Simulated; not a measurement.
# How long must the leads be? bond stretched by 1.0 Å, between Au atomic chains, part 2 of 3

Wanted: the current on a ladder of lead lengths and box widths.

DFT PBE, plane waves, PAW; current against voltage, self-consistent under bias.

So far, largest misfit of the leads (meV): step 2 (the sweep under bias, lead atoms 11, setting 11 lead atoms …) 131.

### 3. The sweep under bias, lead atoms 7

System of this step: bond stretched by 1.0 Å, between Au atomic chains. The cell holds 14 atoms: 14 Au. Cell: a = 7.000 Å, b = 7.000 Å, c = 48.800 Å, α = 90.0°, β = 90.0°, γ = 90.0°. Electrodes: Au atomic chain; the apex atoms were set 3.600 Å apart. Regions: lower lead, 7 atoms (7 Au); upper lead, 7 atoms (7 Au). Vacuum lies along a, b and c.

The sweep is repeated with 7 lead atoms, box 7 Å: longer leads should bring the reservoirs nearer to the perfect lead, and the box width changes both the screening and the coupling to the images.

The input, input.yaml:

```yaml
crystal:
  lattice:
    - [7.0, 0.0, 0.0]
    - [0.0, 7.0, 0.0]
    - [0.0, 0.0, 48.8]
  atoms:
    - { symbol: Au, position: [0.5, 0.5, 0.0] }
    - { symbol: Au, position: [0.5, 0.5, 0.053278689] }
    - { symbol: Au, position: [0.5, 0.5, 0.106557377] }
    - { symbol: Au, position: [0.5, 0.5, 0.159836066] }
    - { symbol: Au, position: [0.5, 0.5, 0.213114754] }
    - { symbol: Au, position: [0.5, 0.5, 0.266393443] }
    - { symbol: Au, position: [0.5, 0.5, 0.319672131] }
    - { symbol: Au, position: [0.5, 0.5, 0.393442623] }
    - { symbol: Au, position: [0.5, 0.5, 0.446721311] }
    - { symbol: Au, position: [0.5, 0.5, 0.5] }
    - { symbol: Au, position: [0.5, 0.5, 0.553278689] }
    - { symbol: Au, position: [0.5, 0.5, 0.606557377] }
    - { symbol: Au, position: [0.5, 0.5, 0.659836066] }
    - { symbol: Au, position: [0.5, 0.5, 0.713114754] }
kpoints:
  mp_grid: { grid: [1, 1, 1] }
scf:
  occupations: { method: fermi_dirac, width: 0.1 }
hamiltonian:
  xc: pbe
output:
  current_voltage:
    leads: [[2, 3], [10, 11]]
    bias: [0.5, 1.0]
    electrode_ends: [6, 7]
    kmesh: [1, 1]
  write_potential: true
  write_density: true
  volumetric_format: npy
basis:
  ecutwfc: "340 eV"
```

The run is started by

```console
> dft run input.yaml --threads 8 --pin off --max-ram 16384MiB --backend cpu --events-out ev --progress --plain --runs-dir out
```

Numbers of over 12 decimals in the logs are rounded to 6 here.

The program printed:

```text
[...]
Crystal: 14 atoms, lattice volume = 2391.200 Å³
Basis set: ecut = 340 eV, 34127 PW (Γ)
Bands: 160, of which v1, the nominal top of the filled ones, is band 133 counted from 1 (132 counted from 0)
Symmetry: 16 space group operations
[...]
k-points: 1
[...]
--- Current–voltage curve ---
[...]
electrodes : end at 15.60 and 19.20 Å
  density    : 208 bands, filled at a thermal energy of 2.585e-2 eV; current at 300 K
[...]
+0.5     2.1542e-5                   -            2.1526e-5       1.0987e-9     +0.221           1.46e-2          656.8   27
        +1     4.1864e-5                   -            4.1899e-5       4.6482e-9     +0.489           4.28e-2          646.7   26
  At 0 V the conductance is 5.3927e-5 S, 1.1005e14 S/m².
[key lines of the parts left out:]
SCF converged after 12 iterations
Free energy (F): -184068.648789 eV
Fermi energy:    -3.717617 eV
```

Elapsed: 7.7 min, on 8 threads of Arm Neoverse N1, shared host; peak memory 2.3 GiB.

The zero-bias conductance is 0.696 G₀; current over voltage goes 0.556 at +0.5 V and 0.540 at +1 V in the same unit. The leads' misfit reaches 657 meV.

Between step 2 and this run (14 atoms and lead atoms 7) the value for the largest misfit of the leads moves from 131 meV to 657 meV (+402 %).

### 4. The sweep under bias, lead atoms 9

System of this step: bond stretched by 1.0 Å, between Au atomic chains. The cell holds 18 atoms: 18 Au. Its edges and angles: a = 7.000 Å, b = 7.000 Å, c = 59.200 Å, α = 90.0°, β = 90.0°, γ = 90.0°. Electrodes: Au atomic chain; the apex atoms were set 3.600 Å apart. Regions: lower lead, 9 atoms (9 Au); upper lead, 9 atoms (9 Au). Vacuum lies along a, b and c.

The sweep is repeated with 9 lead atoms, box 7 Å: longer leads should bring the reservoirs nearer to the perfect lead, and the box width changes both the screening and the coupling to the images.

The input, input.yaml:

```yaml
crystal:
  lattice:
    - [7.0, 0.0, 0.0]
    - [0.0, 7.0, 0.0]
    - [0.0, 0.0, 59.2]
  atoms:
    - { symbol: Au, position: [0.5, 0.5, 0.0] }
    - { symbol: Au, position: [0.5, 0.5, 0.043918919] }
    - { symbol: Au, position: [0.5, 0.5, 0.087837838] }
    - { symbol: Au, position: [0.5, 0.5, 0.131756757] }
    - { symbol: Au, position: [0.5, 0.5, 0.175675676] }
    - { symbol: Au, position: [0.5, 0.5, 0.219594595] }
    - { symbol: Au, position: [0.5, 0.5, 0.263513514] }
    - { symbol: Au, position: [0.5, 0.5, 0.307432432] }
    - { symbol: Au, position: [0.5, 0.5, 0.351351351] }
    - { symbol: Au, position: [0.5, 0.5, 0.412162162] }
    - { symbol: Au, position: [0.5, 0.5, 0.456081081] }
    - { symbol: Au, position: [0.5, 0.5, 0.5] }
    - { symbol: Au, position: [0.5, 0.5, 0.543918919] }
    - { symbol: Au, position: [0.5, 0.5, 0.587837838] }
    - { symbol: Au, position: [0.5, 0.5, 0.631756757] }
    - { symbol: Au, position: [0.5, 0.5, 0.675675676] }
    - { symbol: Au, position: [0.5, 0.5, 0.719594595] }
    - { symbol: Au, position: [0.5, 0.5, 0.763513514] }
kpoints:
  mp_grid: { grid: [1, 1, 1] }
scf:
  occupations: { method: fermi_dirac, width: 0.1 }
hamiltonian:
  xc: pbe
output:
  current_voltage:
    leads: [[3, 4], [13, 14]]
    bias: [0.5, 1.0]
    electrode_ends: [8, 9]
    kmesh: [1, 1]
  write_potential: true
  write_density: true
  volumetric_format: npy
basis:
  ecutwfc: "340 eV"
```

The program printed:

```text
[...]
Crystal: 18 atoms, lattice volume = 2900.800 Å³
Basis set: ecut = 340 eV, 41367 PW (Γ)
Bands: 206, of which v1, the nominal top of the filled ones, is band 171 counted from 1 (170 counted from 0)
Symmetry: 16 space group operations
[...]
k-points: 1
[...]
k-point 0: bands = [... 167 lower, -3.7686, -3.7686, -3.7549, -3.7549, -3.7190, -3.3234, -3.1076, -2.3905, ... 31 higher]
--- Current–voltage curve ---
[...]
electrodes : end at 80.00 and 83.60 Å
  density    : 221 bands, filled at a thermal energy of 2.585e-2 eV; current at 300 K
[...]
+0.5     2.1995e-5                   -            2.1969e-5      8.9863e-10     +0.264           2.25e-2          419.5   32
[...]
At 0 V the conductance is 6.1913e-5 S, 1.2635e14 S/m².
[key lines of the parts left out:]
SCF converged after 12 iterations
Free energy (F): -236660.172698 eV
Fermi energy:    -3.577727 eV
```

Wall time 9.2 min (8 threads); peak memory 2.7 GiB.

The zero-bias conductance is 0.799 G₀; current over voltage goes 0.568 at +0.5 V and 0.542 at +1 V in the same unit. The leads' misfit reaches 426 meV.

Between step 2 and this run (18 atoms and lead atoms 9) the value for the largest misfit of the leads moves from 131 meV to 426 meV (+226 %).

### 5. The sweep under bias, lead atoms 16

System of this step: bond stretched by 1.0 Å, between Au atomic chains. The cell holds 32 atoms: 32 Au. Its edges and angles: a = 7.000 Å, b = 7.000 Å, c = 95.600 Å, α = 90.0°, β = 90.0°, γ = 90.0°. Electrodes: Au atomic chain; the apex atoms were set 3.600 Å apart. Regions: lower lead, 16 atoms (16 Au); upper lead, 16 atoms (16 Au). Vacuum lies along a, b and c.

The sweep is repeated with 16 lead atoms, box 7 Å: longer leads should bring the reservoirs nearer to the perfect lead, and the box width changes both the screening and the coupling to the images.

The input, input.yaml:

```yaml
crystal:
  lattice:
    - [7.0, 0.0, 0.0]
    - [0.0, 7.0, 0.0]
    - [0.0, 0.0, 95.6]
  atoms:
    - { symbol: Au, position: [0.5, 0.5, 0.0] }
    - { symbol: Au, position: [0.5, 0.5, 0.027196653] }
    - { symbol: Au, position: [0.5, 0.5, 0.054393305] }
    - { symbol: Au, position: [0.5, 0.5, 0.081589958] }
    - { symbol: Au, position: [0.5, 0.5, 0.108786611] }
    - { symbol: Au, position: [0.5, 0.5, 0.135983264] }
    - { symbol: Au, position: [0.5, 0.5, 0.163179916] }
    - { symbol: Au, position: [0.5, 0.5, 0.190376569] }
    - { symbol: Au, position: [0.5, 0.5, 0.217573222] }
    - { symbol: Au, position: [0.5, 0.5, 0.244769874] }
    - { symbol: Au, position: [0.5, 0.5, 0.271966527] }
    - { symbol: Au, position: [0.5, 0.5, 0.29916318] }
    - { symbol: Au, position: [0.5, 0.5, 0.326359833] }
    - { symbol: Au, position: [0.5, 0.5, 0.353556485] }
    - { symbol: Au, position: [0.5, 0.5, 0.380753138] }
    - { symbol: Au, position: [0.5, 0.5, 0.407949791] }
    - { symbol: Au, position: [0.5, 0.5, 0.445606695] }
    - { symbol: Au, position: [0.5, 0.5, 0.472803347] }
    - { symbol: Au, position: [0.5, 0.5, 0.5] }
    - { symbol: Au, position: [0.5, 0.5, 0.527196653] }
    - { symbol: Au, position: [0.5, 0.5, 0.554393305] }
    - { symbol: Au, position: [0.5, 0.5, 0.581589958] }
    - { symbol: Au, position: [0.5, 0.5, 0.608786611] }
    - { symbol: Au, position: [0.5, 0.5, 0.635983264] }
    - { symbol: Au, position: [0.5, 0.5, 0.663179916] }
    - { symbol: Au, position: [0.5, 0.5, 0.690376569] }
    - { symbol: Au, position: [0.5, 0.5, 0.717573222] }
    - { symbol: Au, position: [0.5, 0.5, 0.744769874] }
    - { symbol: Au, position: [0.5, 0.5, 0.771966527] }
    - { symbol: Au, position: [0.5, 0.5, 0.79916318] }
    - { symbol: Au, position: [0.5, 0.5, 0.826359833] }
    - { symbol: Au, position: [0.5, 0.5, 0.853556485] }
kpoints:
  mp_grid: { grid: [1, 1, 1] }
scf:
  occupations: { method: fermi_dirac, width: 0.1 }
hamiltonian:
  xc: pbe
output:
  current_voltage:
    leads: [[9, 10], [21, 22]]
    bias: [0.5, 1.0]
    electrode_ends: [15, 16]
    kmesh: [1, 1]
  write_potential: true
  write_density: true
  volumetric_format: npy
basis:
  ecutwfc: "340 eV"
```

The program printed:

```text
[...]
Crystal: 32 atoms, lattice volume = 4684.400 Å³
Basis set: ecut = 340 eV, 66875 PW (Γ)
Bands: 365, of which v1, the nominal top of the filled ones, is band 304 counted from 1 (303 counted from 0)
Symmetry: 16 space group operations
[...]
k-points: 1
[...]
E sigma→0 (E₀):  -420729.824637 eV
Entropy (-TS):   -1.432281 eV (-44.759 meV/atom)
Fermi energy:    -3.372566 eV
[...]
--- Band table (eV) ---
  k-point 0: bands = [... 300 lower, -3.5228, -3.5228, -3.5186, -3.5186, -3.5056, -3.4282, -3.1920, -3.0799, ... 57 higher]
--- Current–voltage curve ---
[...]
electrodes : end at 39.00 and 42.60 Å
  density    : 389 bands, filled at a thermal energy of 2.585e-2 eV; current at 300 K
[...]
At 0 V the conductance is 5.7382e-5 S, 1.1711e14 S/m².
[key lines of the parts left out:]
SCF converged after 12 iterations
Free energy (F): -420730.540778 eV
```

Wall time 26 min (8 threads); peak memory 6.1 GiB.

Cell area 49.000 Å^2. Current through one cell against bias:

```tsv
bias (V)	current through one cell (μA)
0.000	0
0.500	22.5
1.000	42.1
```

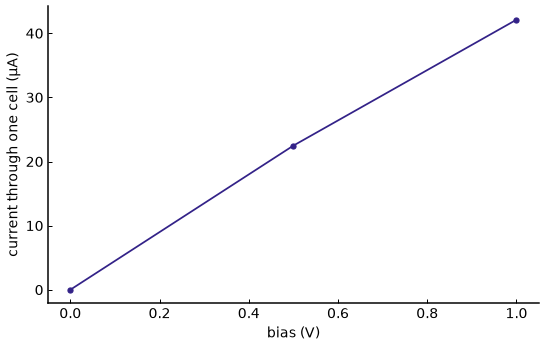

Current through one cell, plotted against bias.

The zero-bias conductance is 0.741 G₀; current over voltage goes 0.580 at +0.5 V and 0.544 at +1 V in the same unit. The leads' misfit reaches 130 meV.

### 6. The sweep under bias, 22 atoms

System of this step: bond stretched by 1.0 Å, between Au atomic chains. The cell holds 22 atoms: 22 Au. Cell: a = 5.500 Å, b = 5.500 Å, c = 69.600 Å, α = 90.0°, β = 90.0°, γ = 90.0°. Electrodes: Au atomic chain; the apex atoms were set 3.600 Å apart. Regions: lower lead, 11 atoms (11 Au); upper lead, 11 atoms (11 Au). Vacuum lies along a, b and c.

The sweep is repeated with 11 lead atoms, box 5.5 Å: longer leads should bring the reservoirs nearer to the perfect lead, and the box width changes both the screening and the coupling to the images.

The input, input.yaml:

```yaml
crystal:
  lattice:
    - [5.5, 0.0, 0.0]
    - [0.0, 5.5, 0.0]
    - [0.0, 0.0, 69.6]
  atoms:
    - { symbol: Au, position: [0.5, 0.5, 0.0] }
    - { symbol: Au, position: [0.5, 0.5, 0.037356322] }
    - { symbol: Au, position: [0.5, 0.5, 0.074712644] }
    - { symbol: Au, position: [0.5, 0.5, 0.112068966] }
    - { symbol: Au, position: [0.5, 0.5, 0.149425287] }
    - { symbol: Au, position: [0.5, 0.5, 0.186781609] }
    - { symbol: Au, position: [0.5, 0.5, 0.224137931] }
    - { symbol: Au, position: [0.5, 0.5, 0.261494253] }
    - { symbol: Au, position: [0.5, 0.5, 0.298850575] }
    - { symbol: Au, position: [0.5, 0.5, 0.336206897] }
    - { symbol: Au, position: [0.5, 0.5, 0.373563218] }
    - { symbol: Au, position: [0.5, 0.5, 0.425287356] }
    - { symbol: Au, position: [0.5, 0.5, 0.462643678] }
    - { symbol: Au, position: [0.5, 0.5, 0.5] }
    - { symbol: Au, position: [0.5, 0.5, 0.537356322] }
    - { symbol: Au, position: [0.5, 0.5, 0.574712644] }
    - { symbol: Au, position: [0.5, 0.5, 0.612068966] }
    - { symbol: Au, position: [0.5, 0.5, 0.649425287] }
    - { symbol: Au, position: [0.5, 0.5, 0.686781609] }
    - { symbol: Au, position: [0.5, 0.5, 0.724137931] }
    - { symbol: Au, position: [0.5, 0.5, 0.761494253] }
    - { symbol: Au, position: [0.5, 0.5, 0.798850575] }
kpoints:
  mp_grid: { grid: [1, 1, 1] }
scf:
  occupations: { method: fermi_dirac, width: 0.1 }
hamiltonian:
  xc: pbe
output:
  current_voltage:
    leads: [[4, 5], [16, 17]]
    bias: [0.5, 1.0]
    electrode_ends: [10, 11]
    kmesh: [1, 1]
  write_potential: true
  write_density: true
  volumetric_format: npy
basis:
  ecutwfc: "340 eV"
```

The program printed:

```text
[...]
Crystal: 22 atoms, lattice volume = 2105.400 Å³
Basis set: ecut = 340 eV, 30109 PW (Γ)
Bands: 251, of which v1, the nominal top of the filled ones, is band 209 counted from 1 (208 counted from 0)
Symmetry: 16 space group operations
[...]
k-points: 1
[...]
E sigma→0 (E₀):  -289255.847961 eV
Entropy (-TS):   -1.043117 eV (-47.414 meV/atom)
Fermi energy:    -1.950931 eV
[...]
--- Band table (eV) ---
  k-point 0: bands = [... 205 lower, -2.1663, -2.1037, -2.1037, -2.0944, -2.0944, -1.8581, -1.6972, -1.1703, ... 38 higher]
--- Current–voltage curve ---
[...]
electrodes : end at 95.60 and 99.20 Å
  density    : 276 bands, filled at a thermal energy of 2.585e-2 eV; current at 300 K
[...]
At 0 V the conductance is 6.6465e-5 S, 2.1972e14 S/m².
[key lines of the parts left out:]
SCF converged after 13 iterations
Free energy (F): -289256.369520 eV
```

The job ended after 7.4 min (8 threads; peak memory 2.4 GiB; 54 min of CPU time).

The zero-bias conductance is 0.858 G₀; current over voltage goes 0.605 at +0.5 V and 0.568 at +1 V in the same unit. The leads' misfit reaches 113 meV.

### 7. Current against voltage, lead atoms 16

System of this step: bond stretched by 1.0 Å, between Au atomic chains. The cell holds 32 atoms: 32 Au. Its edges and angles: a = 5.500 Å, b = 5.500 Å, c = 95.600 Å, α = 90.0°, β = 90.0°, γ = 90.0°. Electrodes: Au atomic chain; the apex atoms were set 3.600 Å apart. Regions: lower lead, 16 atoms (16 Au); upper lead, 16 atoms (16 Au). Vacuum lies along a, b and c.

The sweep is repeated with 16 lead atoms, box 5.5 Å: longer leads should bring the reservoirs nearer to the perfect lead, and the box width changes both the screening and the coupling to the images.

The input, input.yaml:

```yaml
crystal:
  lattice:
    - [5.5, 0.0, 0.0]
    - [0.0, 5.5, 0.0]
    - [0.0, 0.0, 95.6]
  atoms:
    - { symbol: Au, position: [0.5, 0.5, 0.0] }
    - { symbol: Au, position: [0.5, 0.5, 0.027196653] }
    - { symbol: Au, position: [0.5, 0.5, 0.054393305] }
    - { symbol: Au, position: [0.5, 0.5, 0.081589958] }
    - { symbol: Au, position: [0.5, 0.5, 0.108786611] }
    - { symbol: Au, position: [0.5, 0.5, 0.135983264] }
    - { symbol: Au, position: [0.5, 0.5, 0.163179916] }
    - { symbol: Au, position: [0.5, 0.5, 0.190376569] }
    - { symbol: Au, position: [0.5, 0.5, 0.217573222] }
    - { symbol: Au, position: [0.5, 0.5, 0.244769874] }
    - { symbol: Au, position: [0.5, 0.5, 0.271966527] }
    - { symbol: Au, position: [0.5, 0.5, 0.29916318] }
    - { symbol: Au, position: [0.5, 0.5, 0.326359833] }
    - { symbol: Au, position: [0.5, 0.5, 0.353556485] }
    - { symbol: Au, position: [0.5, 0.5, 0.380753138] }
    - { symbol: Au, position: [0.5, 0.5, 0.407949791] }
    - { symbol: Au, position: [0.5, 0.5, 0.445606695] }
    - { symbol: Au, position: [0.5, 0.5, 0.472803347] }
    - { symbol: Au, position: [0.5, 0.5, 0.5] }
    - { symbol: Au, position: [0.5, 0.5, 0.527196653] }
    - { symbol: Au, position: [0.5, 0.5, 0.554393305] }
    - { symbol: Au, position: [0.5, 0.5, 0.581589958] }
    - { symbol: Au, position: [0.5, 0.5, 0.608786611] }
    - { symbol: Au, position: [0.5, 0.5, 0.635983264] }
    - { symbol: Au, position: [0.5, 0.5, 0.663179916] }
    - { symbol: Au, position: [0.5, 0.5, 0.690376569] }
    - { symbol: Au, position: [0.5, 0.5, 0.717573222] }
    - { symbol: Au, position: [0.5, 0.5, 0.744769874] }
    - { symbol: Au, position: [0.5, 0.5, 0.771966527] }
    - { symbol: Au, position: [0.5, 0.5, 0.79916318] }
    - { symbol: Au, position: [0.5, 0.5, 0.826359833] }
    - { symbol: Au, position: [0.5, 0.5, 0.853556485] }
kpoints:
  mp_grid: { grid: [1, 1, 1] }
scf:
  occupations: { method: fermi_dirac, width: 0.1 }
hamiltonian:
  xc: pbe
output:
  current_voltage:
    leads: [[9, 10], [21, 22]]
    bias: [0.5, 1.0]
    electrode_ends: [15, 16]
    kmesh: [1, 1]
  write_potential: true
  write_density: true
  volumetric_format: npy
basis:
  ecutwfc: "340 eV"
```

The program printed:

```text
[...]
Crystal: 32 atoms, lattice volume = 2891.900 Å³
Basis set: ecut = 340 eV, 41291 PW (Γ)
Bands: 365, of which v1, the nominal top of the filled ones, is band 304 counted from 1 (303 counted from 0)
Symmetry: 16 space group operations
[...]
k-points: 1
[...]
E sigma→0 (E₀):  -420736.545837 eV
Entropy (-TS):   -1.536940 eV (-48.029 meV/atom)
Fermi energy:    -1.736029 eV
[...]
--- Band table (eV) ---
  k-point 0: bands = [... 300 lower, -1.9189, -1.8654, -1.8654, -1.8611, -1.8611, -1.8398, -1.6040, -1.4893, ... 57 higher]
--- Current–voltage curve ---
[...]
electrodes : end at 39.00 and 42.60 Å
  density    : 399 bands, filled at a thermal energy of 2.585e-2 eV; current at 300 K
[...]
At 0 V the conductance is 6.0036e-5 S, 1.9847e14 S/m².
[key lines of the parts left out:]
SCF converged after 13 iterations
Free energy (F): -420737.314307 eV
```

Wall time 16 min (8 threads); peak memory 4.1 GiB; 2 h of CPU time.

The zero-bias conductance is 0.775 G₀; current over voltage goes 0.608 at +0.5 V and 0.571 at +1 V in the same unit. The leads' misfit reaches 123 meV.

Between step 6 and this run (32 atoms and lead atoms 16) the value for the largest misfit of the leads moves from 113 meV to 123 meV (+9 %).

(Part 2 of 3 ends here.)

[Logs are printed without paths, hosts, clocks, repeated set-up lines and the standing remarks that a program may print on its own settings, such as how far it seeks lower states.]

[Hosts, paths, dates, database ids (printed as entryN), source tags and the programs' standing remarks are cut or masked in the printed files.]
